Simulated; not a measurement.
CH$_{10}$Si$_{2}$: molecular dynamics (part 1 of 4)

The run: molecular dynamics of CH$_{10}$Si$_{2}$. Method and program: RKS PBE/6-31G*.

It belongs to a series of runs on one base structure; here: dynamics from the highest image of the converged band.

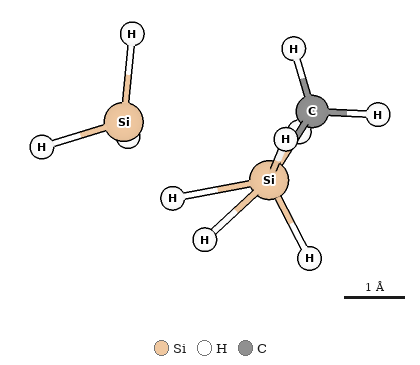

Fig. 1: The starting structure (ball-and-stick view, seen at a tilt). Bond lengths as drawn: C–H 1.10 to 1.11 Å, C–Si 1.91 Å and H–Si 1.50 to 1.72 Å.

### Input
```yaml
crystal:
  periodic: [false, false, false]
  atoms:
    - { symbol: Si, position_ang: [0.250047, -0.219134, -0.212384] }
    - { symbol: Si, position_ang: [-0.043837, 0.061142, 2.54328] }
    - { symbol: H, position_ang: [-1.533061, 0.135551, 2.730604] }
    - { symbol: H, position_ang: [0.509815, -0.86489, 3.596587] }
    - { symbol: H, position_ang: [0.540026, 1.42616, 2.774857] }
    - { symbol: H, position_ang: [1.627008, 0.262019, -0.565703] }
    - { symbol: C, position_ang: [-0.862065, 1.33413, -0.263666] }
    - { symbol: H, position_ang: [-1.895616, 1.139058, 0.067603] }
    - { symbol: H, position_ang: [-0.454935, 2.186959, 0.303767] }
    - { symbol: H, position_ang: [-0.90547, 1.62041, -1.335979] }
    - { symbol: H, position_ang: [-0.491599, -1.149526, -1.145042] }
    - { symbol: H, position_ang: [1.023571, -1.663345, 0.30949] }
    - { symbol: H, position_ang: [0.602019, -1.066233, 1.164983] }
basis:
  gaussian: { orbitals: "6-31G*" }
hamiltonian:
  xc: pbe
md:
  timestep: 0.5
  n_steps: 200
  ensemble: nve
  temperature: 100.0
  initial_velocities: maxwell_boltzmann
  seed: 11329
```

Run as:
```bash
dft run input.yaml --threads 1 --pin off --max-ram 2048MiB --backend cpu --events-out ev --progress --plain --runs-dir out
```

### Output
```
Engine: dft, x86_64-unknown-linux-gnu
Functional definition: PBE
  parameter kappa = 0.804
  parameter beta = 0.06672455060314922
  exchange = pbe_x(kappa = kappa, mu = beta*pi^2/3)
  correlation = pbe_c(beta = beta)
1035 factors; their error is unknown
mean field evaluation 1: about -16934.1923 eV, gradient 4.9e1 eV
mean field evaluation 2: about -16922.9480 eV, gradient 7.3e1 eV
mean field evaluation 4: about -16940.1376 eV, gradient 3.9e0 eV
mean field evaluation 8: about -16940.1154 eV, gradient 1.7e-1 eV
mean field evaluation 16: about -16940.1155 eV, gradient 4.5e-5 eV
mean field -16940.11549232 eV, -622.5377619201 hartree, gradient 4.5e-5 eV, S^2 0.000000; 0 other end points of the search recorded, 0 dependent functions left out
the calculation of the forces begins
reference -16940.11552992 eV, -622.5377633018 hartree; 22, 22 occupied and 51, 51 virtual orbitals, 1035 factors
md step     0: t =     0.00 fs  T =   100.0 K  F+E_penalty+E_count = -16940.11549232 eV  E_kin = 0.142186 eV  conserved = -16939.97330632 eV  (26 SCF iters)
these checks for a lower state are left out or cut short: starts, cluster_reference, orbital_swaps, neighbouring_geometries, increment
1035 factors; their error is unknown
mean field -16940.11390413 eV, -622.5377035551 hartree, gradient 2.1e-5 eV, S^2 0.000000; 0 other end points of the search recorded, 0 dependent functions left out
the calculation of the forces begins
reference -16940.11394173 eV, -622.5377049370 hartree; 22, 22 occupied and 51, 51 virtual orbitals, 1035 factors
md step     1: t =     0.50 fs  T =    98.9 K  F+E_penalty+E_count = -16940.11390413 eV  E_kin = 0.140608 eV  conserved = -16939.97329578 eV  (29 SCF iters)
[... from here on the SCF iterations and repeated set-up lines of each step are left out, up to the last step ...]
md step     2: t =     1.00 fs  T =    95.8 K  F+E_penalty+E_count = -16940.10943423 eV  E_kin = 0.136171 eV  conserved = -16939.97326355 eV  (29 SCF iters)
md step     3: t =     1.50 fs  T =    91.0 K  F+E_penalty+E_count = -16940.10259422 eV  E_kin = 0.129379 eV  conserved = -16939.97321479 eV  (29 SCF iters)
md step     4: t =     2.00 fs  T =    85.1 K  F+E_penalty+E_count = -16940.09415468 eV  E_kin = 0.120997 eV  conserved = -16939.97315793 eV  (30 SCF iters)
md step     5: t =     2.50 fs  T =    78.7 K  F+E_penalty+E_count = -16940.08501428 eV  E_kin = 0.111912 eV  conserved = -16939.97310245 eV  (21 SCF iters)
md step     6: t =     3.00 fs  T =    72.4 K  F+E_penalty+E_count = -16940.07605002 eV  E_kin = 0.102993 eV  conserved = -16939.97305709 eV  (21 SCF iters)
md step     7: t =     3.50 fs  T =    66.8 K  F+E_penalty+E_count = -16940.06797973 eV  E_kin = 0.094952 eV  conserved = -16939.97302781 eV  (21 SCF iters)
md step     8: t =     4.00 fs  T =    62.1 K  F+E_penalty+E_count = -16940.06126706 eV  E_kin = 0.088250 eV  conserved = -16939.97301704 eV  (20 SCF iters)
md step     9: t =     4.50 fs  T =    58.4 K  F+E_penalty+E_count = -16940.05608600 eV  E_kin = 0.083063 eV  conserved = -16939.97302296 eV  (22 SCF iters)
md step    10: t =     5.00 fs  T =    55.8 K  F+E_penalty+E_count = -16940.05234921 eV  E_kin = 0.079309 eV  conserved = -16939.97304019 eV  (22 SCF iters)
md step    11: t =     5.50 fs  T =    54.0 K  F+E_penalty+E_count = -16940.04978845 eV  E_kin = 0.076726 eV  conserved = -16939.97306206 eV  (23 SCF iters)
md step    12: t =     6.00 fs  T =    52.7 K  F+E_penalty+E_count = -16940.04806078 eV  E_kin = 0.074979 eV  conserved = -16939.97308167 eV  (23 SCF iters)
md step    13: t =     6.50 fs  T =    51.9 K  F+E_penalty+E_count = -16940.04685535 eV  E_kin = 0.073761 eV  conserved = -16939.97309399 eV  (23 SCF iters)
md step    14: t =     7.00 fs  T =    51.3 K  F+E_penalty+E_count = -16940.04597421 eV  E_kin = 0.072878 eV  conserved = -16939.97309628 eV  (23 SCF iters)
md step    15: t =     7.50 fs  T =    50.8 K  F+E_penalty+E_count = -16940.04537556 eV  E_kin = 0.072287 eV  conserved = -16939.97308835 eV  (22 SCF iters)
md step    16: t =     8.00 fs  T =    50.7 K  F+E_penalty+E_count = -16940.04517811 eV  E_kin = 0.072106 eV  conserved = -16939.97307187 eV  (21 SCF iters)
md step    17: t =     8.50 fs  T =    51.1 K  F+E_penalty+E_count = -16940.04563815 eV  E_kin = 0.072589 eV  conserved = -16939.97304875 eV  (22 SCF iters)
md step    18: t =     9.00 fs  T =    52.1 K  F+E_penalty+E_count = -16940.04711835 eV  E_kin = 0.074098 eV  conserved = -16939.97302073 eV  (23 SCF iters)
md step    19: t =     9.50 fs  T =    54.2 K  F+E_penalty+E_count = -16940.05006265 eV  E_kin = 0.077074 eV  conserved = -16939.97298832 eV  (22 SCF iters)
md step    20: t =    10.00 fs  T =    57.7 K  F+E_penalty+E_count = -16940.05498833 eV  E_kin = 0.082037 eV  conserved = -16939.97295115 eV  (27 SCF iters)
md step    21: t =    10.50 fs  T =    63.0 K  F+E_penalty+E_count = -16940.06249332 eV  E_kin = 0.089585 eV  conserved = -16939.97290811 eV  (26 SCF iters)
md step    22: t =    11.00 fs  T =    70.6 K  F+E_penalty+E_count = -16940.07327258 eV  E_kin = 0.100414 eV  conserved = -16939.97285846 eV  (29 SCF iters)
md step    23: t =    11.50 fs  T =    81.1 K  F+E_penalty+E_count = -16940.08813173 eV  E_kin = 0.115329 eV  conserved = -16939.97280228 eV  (28 SCF iters)
md step    24: t =    12.00 fs  T =    95.1 K  F+E_penalty+E_count = -16940.10798976 eV  E_kin = 0.135249 eV  conserved = -16939.97274076 eV  (27 SCF iters)
md step    25: t =    12.50 fs  T =   113.4 K  F+E_penalty+E_count = -16940.13386628 eV  E_kin = 0.161190 eV  conserved = -16939.97267663 eV  (27 SCF iters)
md step    26: t =    13.00 fs  T =   136.6 K  F+E_penalty+E_count = -16940.16684937 eV  E_kin = 0.194235 eV  conserved = -16939.97261433 eV  (27 SCF iters)
md step    27: t =    13.50 fs  T =   165.6 K  F+E_penalty+E_count = -16940.20803895 eV  E_kin = 0.235478 eV  conserved = -16939.97256131 eV  (26 SCF iters)
md step    28: t =    14.00 fs  T =   201.1 K  F+E_penalty+E_count = -16940.25844979 eV  E_kin = 0.285919 eV  conserved = -16939.97253038 eV  (26 SCF iters)
md step    29: t =    14.50 fs  T =   243.6 K  F+E_penalty+E_count = -16940.31884343 eV  E_kin = 0.346301 eV  conserved = -16939.97254196 eV  (27 SCF iters)
md step    30: t =    15.00 fs  T =   293.2 K  F+E_penalty+E_count = -16940.38944804 eV  E_kin = 0.416820 eV  conserved = -16939.97262759 eV  (26 SCF iters)
md step    31: t =    15.50 fs  T =   349.3 K  F+E_penalty+E_count = -16940.46952006 eV  E_kin = 0.496689 eV  conserved = -16939.97283150 eV  (26 SCF iters)
md step    32: t =    16.00 fs  T =   410.4 K  F+E_penalty+E_count = -16940.55672990 eV  E_kin = 0.583523 eV  conserved = -16939.97320675 eV  (27 SCF iters)
md step    33: t =    16.50 fs  T =   473.1 K  F+E_penalty+E_count = -16940.64643283 eV  E_kin = 0.672631 eV  conserved = -16939.97380220 eV  (26 SCF iters)
md step    34: t =    17.00 fs  T =   532.0 K  F+E_penalty+E_count = -16940.73103653 eV  E_kin = 0.756403 eV  conserved = -16939.97463388 eV  (26 SCF iters)
md step    35: t =    17.50 fs  T =   579.7 K  F+E_penalty+E_count = -16940.79990803 eV  E_kin = 0.824276 eV  conserved = -16939.97563250 eV  (26 SCF iters)
md step    36: t =    18.00 fs  T =   607.6 K  F+E_penalty+E_count = -16940.84056725 eV  E_kin = 0.863980 eV  conserved = -16939.97658747 eV  (26 SCF iters)
md step    37: t =    18.50 fs  T =   608.3 K  F+E_penalty+E_count = -16940.84198356 eV  E_kin = 0.864863 eV  conserved = -16939.97712066 eV  (26 SCF iters)
md step    38: t =    19.00 fs  T =   579.1 K  F+E_penalty+E_count = -16940.80021332 eV  E_kin = 0.823446 eV  conserved = -16939.97676743 eV  (28 SCF iters)
md step    39: t =    19.50 fs  T =   527.3 K  F+E_penalty+E_count = -16940.72494902 eV  E_kin = 0.749696 eV  conserved = -16939.97525324 eV  (27 SCF iters)
md step    40: t =    20.00 fs  T =   471.1 K  F+E_penalty+E_count = -16940.64274945 eV  E_kin = 0.669839 eV  conserved = -16939.97291044 eV  (26 SCF iters)
md step    41: t =    20.50 fs  T =   436.3 K  F+E_penalty+E_count = -16940.59121898 eV  E_kin = 0.620405 eV  conserved = -16939.97081385 eV  (26 SCF iters)
md step    42: t =    21.00 fs  T =   444.9 K  F+E_penalty+E_count = -16940.60278797 eV  E_kin = 0.632578 eV  conserved = -16939.97020947 eV  (26 SCF iters)
md step    43: t =    21.50 fs  T =   503.0 K  F+E_penalty+E_count = -16940.68669563 eV  E_kin = 0.715193 eV  conserved = -16939.97150227 eV  (27 SCF iters)
md step    44: t =    22.00 fs  T =   597.3 K  F+E_penalty+E_count = -16940.82323410 eV  E_kin = 0.849337 eV  conserved = -16939.97389753 eV  (27 SCF iters)
md step    45: t =    22.50 fs  T =   702.6 K  F+E_penalty+E_count = -16940.97514986 eV  E_kin = 0.999018 eV  conserved = -16939.97613181 eV  (27 SCF iters)
md step    46: t =    23.00 fs  T =   793.9 K  F+E_penalty+E_count = -16941.10624765 eV  E_kin = 1.128852 eV  conserved = -16939.97739547 eV  (26 SCF iters)
md step    47: t =    23.50 fs  T =   855.6 K  F+E_penalty+E_count = -16941.19410753 eV  E_kin = 1.216521 eV  conserved = -16939.97758678 eV  (26 SCF iters)
md step    48: t =    24.00 fs  T =   883.0 K  F+E_penalty+E_count = -16941.23259366 eV  E_kin = 1.255572 eV  conserved = -16939.97702158 eV  (26 SCF iters)
md step    49: t =    24.50 fs  T =   880.3 K  F+E_penalty+E_count = -16941.22778797 eV  E_kin = 1.251704 eV  conserved = -16939.97608433 eV  (26 SCF iters)
md step    50: t =    25.00 fs  T =   856.1 K  F+E_penalty+E_count = -16941.19237108 eV  E_kin = 1.217313 eV  conserved = -16939.97505797 eV  (28 SCF iters)
md step    51: t =    25.50 fs  T =   820.8 K  F+E_penalty+E_count = -16941.14115414 eV  E_kin = 1.167040 eV  conserved = -16939.97411374 eV  (27 SCF iters)
md step    52: t =    26.00 fs  T =   784.1 K  F+E_penalty+E_count = -16941.08821710 eV  E_kin = 1.114875 eV  conserved = -16939.97334256 eV  (28 SCF iters)
md step    53: t =    26.50 fs  T =   754.3 K  F+E_penalty+E_count = -16941.04529947 eV  E_kin = 1.072515 eV  conserved = -16939.97278432 eV  (28 SCF iters)
md step    54: t =    27.00 fs  T =   737.5 K  F+E_penalty+E_count = -16941.02101855 eV  E_kin = 1.048573 eV  conserved = -16939.97244563 eV  (28 SCF iters)
md step    55: t =    27.50 fs  T =   737.3 K  F+E_penalty+E_count = -16941.02064853 eV  E_kin = 1.048339 eV  conserved = -16939.97230909 eV  (28 SCF iters)
md step    56: t =    28.00 fs  T =   755.3 K  F+E_penalty+E_count = -16941.04630747 eV  E_kin = 1.073965 eV  conserved = -16939.97234296 eV  (28 SCF iters)
md step    57: t =    28.50 fs  T =   791.1 K  F+E_penalty+E_count = -16941.09738218 eV  E_kin = 1.124865 eV  conserved = -16939.97251714 eV  (28 SCF iters)
md step    58: t =    29.00 fs  T =   842.7 K  F+E_penalty+E_count = -16941.17096913 eV  E_kin = 1.198154 eV  conserved = -16939.97281559 eV  (27 SCF iters)
md step    59: t =    29.50 fs  T =   906.5 K  F+E_penalty+E_count = -16941.26215157 eV  E_kin = 1.288912 eV  conserved = -16939.97323977 eV  (27 SCF iters)
md step    60: t =    30.00 fs  T =   977.8 K  F+E_penalty+E_count = -16941.36407388 eV  E_kin = 1.390277 eV  conserved = -16939.97379728 eV  (27 SCF iters)
md step    61: t =    30.50 fs  T =  1050.4 K  F+E_penalty+E_count = -16941.46798327 eV  E_kin = 1.493510 eV  conserved = -16939.97447361 eV  (26 SCF iters)
md step    62: t =    31.00 fs  T =  1117.1 K  F+E_penalty+E_count = -16941.56362690 eV  E_kin = 1.588429 eV  conserved = -16939.97519814 eV  (26 SCF iters)
md step    63: t =    31.50 fs  T =  1170.8 K  F+E_penalty+E_count = -16941.64050069 eV  E_kin = 1.664687 eV  conserved = -16939.97581362 eV  (26 SCF iters)
md step    64: t =    32.00 fs  T =  1205.6 K  F+E_penalty+E_count = -16941.69033583 eV  E_kin = 1.714255 eV  conserved = -16939.97608101 eV  (26 SCF iters)
md step    65: t =    32.50 fs  T =  1220.2 K  F+E_penalty+E_count = -16941.71067001 eV  E_kin = 1.734918 eV  conserved = -16939.97575201 eV  (26 SCF iters)
md step    66: t =    33.00 fs  T =  1219.2 K  F+E_penalty+E_count = -16941.70829904 eV  E_kin = 1.733558 eV  conserved = -16939.97474149 eV  (26 SCF iters)
md step    67: t =    33.50 fs  T =  1214.4 K  F+E_penalty+E_count = -16941.70006641 eV  E_kin = 1.726740 eV  conserved = -16939.97332639 eV  (27 SCF iters)
md step    68: t =    34.00 fs  T =  1221.0 K  F+E_penalty+E_count = -16941.70830372 eV  E_kin = 1.736149 eV  conserved = -16939.97215513 eV  (26 SCF iters)
md step    69: t =    34.50 fs  T =  1251.3 K  F+E_penalty+E_count = -16941.75110198 eV  E_kin = 1.779200 eV  conserved = -16939.97190164 eV  (25 SCF iters)
md step    70: t =    35.00 fs  T =  1308.0 K  F+E_penalty+E_count = -16941.83253394 eV  E_kin = 1.859781 eV  conserved = -16939.97275258 eV  (26 SCF iters)
md step    71: t =    35.50 fs  T =  1382.5 K  F+E_penalty+E_count = -16941.93999564 eV  E_kin = 1.965766 eV  conserved = -16939.97422936 eV  (26 SCF iters)
md step    72: t =    36.00 fs  T =  1459.7 K  F+E_penalty+E_count = -16942.05107424 eV  E_kin = 2.075517 eV  conserved = -16939.97555768 eV  (26 SCF iters)
md step    73: t =    36.50 fs  T =  1525.2 K  F+E_penalty+E_count = -16942.14483882 eV  E_kin = 2.168644 eV  conserved = -16939.97619495 eV  (26 SCF iters)
md step    74: t =    37.00 fs  T =  1571.2 K  F+E_penalty+E_count = -16942.21007519 eV  E_kin = 2.234008 eV  conserved = -16939.97606710 eV  (26 SCF iters)
md step    75: t =    37.50 fs  T =  1597.5 K  F+E_penalty+E_count = -16942.24684821 eV  E_kin = 2.271397 eV  conserved = -16939.97545169 eV  (27 SCF iters)
md step    76: t =    38.00 fs  T =  1609.2 K  F+E_penalty+E_count = -16942.26278174 eV  E_kin = 2.288056 eV  conserved = -16939.97472541 eV  (27 SCF iters)
md step    77: t =    38.50 fs  T =  1613.0 K  F+E_penalty+E_count = -16942.26762383 eV  E_kin = 2.293456 eV  conserved = -16939.97416829 eV  (27 SCF iters)
md step    78: t =    39.00 fs  T =  1614.2 K  F+E_penalty+E_count = -16942.26904856 eV  E_kin = 2.295167 eV  conserved = -16939.97388184 eV  (27 SCF iters)
md step    79: t =    39.50 fs  T =  1615.6 K  F+E_penalty+E_count = -16942.27101558 eV  E_kin = 2.297205 eV  conserved = -16939.97381072 eV  (27 SCF iters)
md step    80: t =    40.00 fs  T =  1618.0 K  F+E_penalty+E_count = -16942.27442491 eV  E_kin = 2.300594 eV  conserved = -16939.97383080 eV  (27 SCF iters)
md step    81: t =    40.50 fs  T =  1621.1 K  F+E_penalty+E_count = -16942.27884858 eV  E_kin = 2.305017 eV  conserved = -16939.97383128 eV  (25 SCF iters)
md step    82: t =    41.00 fs  T =  1624.9 K  F+E_penalty+E_count = -16942.28413443 eV  E_kin = 2.310377 eV  conserved = -16939.97375703 eV  (27 SCF iters)
md step    83: t =    41.50 fs  T =  1630.0 K  F+E_penalty+E_count = -16942.29123557 eV  E_kin = 2.317627 eV  conserved = -16939.97360864 eV  (27 SCF iters)
md step    84: t =    42.00 fs  T =  1637.9 K  F+E_penalty+E_count = -16942.30222504 eV  E_kin = 2.328805 eV  conserved = -16939.97342000 eV  (27 SCF iters)
md step    85: t =    42.50 fs  T =  1650.3 K  F+E_penalty+E_count = -16942.31979940 eV  E_kin = 2.346564 eV  conserved = -16939.97323585 eV  (26 SCF iters)
md step    86: t =    43.00 fs  T =  1669.3 K  F+E_penalty+E_count = -16942.34660369 eV  E_kin = 2.373506 eV  conserved = -16939.97309737 eV  (25 SCF iters)
md step    87: t =    43.50 fs  T =  1696.1 K  F+E_penalty+E_count = -16942.38459114 eV  E_kin = 2.411552 eV  conserved = -16939.97303883 eV  (25 SCF iters)
md step    88: t =    44.00 fs  T =  1731.1 K  F+E_penalty+E_count = -16942.43449604 eV  E_kin = 2.461408 eV  conserved = -16939.97308771 eV  (25 SCF iters)
md step    89: t =    44.50 fs  T =  1773.8 K  F+E_penalty+E_count = -16942.49542131 eV  E_kin = 2.522155 eV  conserved = -16939.97326618 eV  (25 SCF iters)
md step    90: t =    45.00 fs  T =  1822.2 K  F+E_penalty+E_count = -16942.56452233 eV  E_kin = 2.590932 eV  conserved = -16939.97359083 eV  (25 SCF iters)
md step    91: t =    45.50 fs  T =  1872.7 K  F+E_penalty+E_count = -16942.63681061 eV  E_kin = 2.662745 eV  conserved = -16939.97406554 eV  (25 SCF iters)
md step    92: t =    46.00 fs  T =  1920.4 K  F+E_penalty+E_count = -16942.70518616 eV  E_kin = 2.730517 eV  conserved = -16939.97466880 eV  (25 SCF iters)
md step    93: t =    46.50 fs  T =  1959.1 K  F+E_penalty+E_count = -16942.76090106 eV  E_kin = 2.785572 eV  conserved = -16939.97532917 eV  (25 SCF iters)
md step    94: t =    47.00 fs  T =  1982.5 K  F+E_penalty+E_count = -16942.79477986 eV  E_kin = 2.818876 eV  conserved = -16939.97590346 eV  (25 SCF iters)
md step    95: t =    47.50 fs  T =  1985.6 K  F+E_penalty+E_count = -16942.79948888 eV  E_kin = 2.823312 eV  conserved = -16939.97617688 eV  (26 SCF iters)
md step    96: t =    48.00 fs  T =  1967.0 K  F+E_penalty+E_count = -16942.77277864 eV  E_kin = 2.796864 eV  conserved = -16939.97591433 eV  (25 SCF iters)
md step    97: t =    48.50 fs  T =  1931.1 K  F+E_penalty+E_count = -16942.72079722 eV  E_kin = 2.745796 eV  conserved = -16939.97500118 eV  (25 SCF iters)
md step    98: t =    49.00 fs  T =  1888.9 K  F+E_penalty+E_count = -16942.65935075 eV  E_kin = 2.685717 eV  conserved = -16939.97363362 eV  (25 SCF iters)
md step    99: t =    49.50 fs  T =  1855.4 K  F+E_penalty+E_count = -16942.61049055 eV  E_kin = 2.638115 eV  conserved = -16939.97237596 eV  (25 SCF iters)
md step   100: t =    50.00 fs  T =  1844.1 K  F+E_penalty+E_count = -16942.59389157 eV  E_kin = 2.621988 eV  conserved = -16939.97190388 eV  (25 SCF iters)
md step   101: t =    50.50 fs  T =  1859.8 K  F+E_penalty+E_count = -16942.61694498 eV  E_kin = 2.644423 eV  conserved = -16939.97252225 eV  (23 SCF iters)
md step   102: t =    51.00 fs  T =  1896.4 K  F+E_penalty+E_count = -16942.67035545 eV  E_kin = 2.696451 eV  conserved = -16939.97390495 eV  (26 SCF iters)
md step   103: t =    51.50 fs  T =  1939.4 K  F+E_penalty+E_count = -16942.73286498 eV  E_kin = 2.757528 eV  conserved = -16939.97533711 eV  (26 SCF iters)
md step   104: t =    52.00 fs  T =  1973.1 K  F+E_penalty+E_count = -16942.78172006 eV  E_kin = 2.805507 eV  conserved = -16939.97621329 eV  (26 SCF iters)
md step   105: t =    52.50 fs  T =  1987.2 K  F+E_penalty+E_count = -16942.80185058 eV  E_kin = 2.825516 eV  conserved = -16939.97633491 eV  (26 SCF iters)
md step   106: t =    53.00 fs  T =  1978.7 K  F+E_penalty+E_count = -16942.78927812 eV  E_kin = 2.813403 eV  conserved = -16939.97587473 eV  (26 SCF iters)
md step   107: t =    53.50 fs  T =  1950.9 K  F+E_penalty+E_count = -16942.74900290 eV  E_kin = 2.773841 eV  conserved = -16939.97516214 eV  (26 SCF iters)
md step   108: t =    54.00 fs  T =  1910.0 K  F+E_penalty+E_count = -16942.69031601 eV  E_kin = 2.715823 eV  conserved = -16939.97449282 eV  (26 SCF iters)
```

The PBE/6-31G* dynamics run behind this (13 atoms in its input) needed 5 min of wall time on one thread of Intel Xeon 6975P-C (Granite Rapids), with a peak memory of 0.13 GiB. The host was shared, and the program was a development build.
